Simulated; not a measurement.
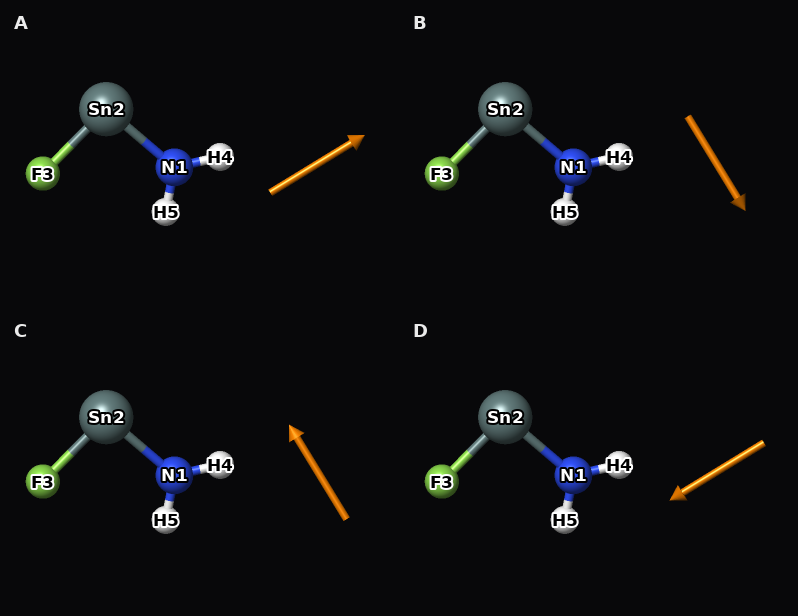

The same molecule four times, each with an arrow. The computed structure is the end point of a PBE0-D4/def2-TZVP optimisation. No frequency run is at hand to confirm it as a minimum. Level of theory: RKS PBE0-D4/def2-TZVP, core potentials on Sn.

**Which arrow points along the dipole moment, from the negative to the positive end?**

A. The dipole moment is 2.94 D; it points from the side of F3 to the side of H4 (the outermost atoms at the two ends).

Timing: the PBE0-D4/def2-TZVP relaxation behind this (5 atoms in its input) needed 26 s of wall time on 2 threads (processor not recorded). The program was a development build.
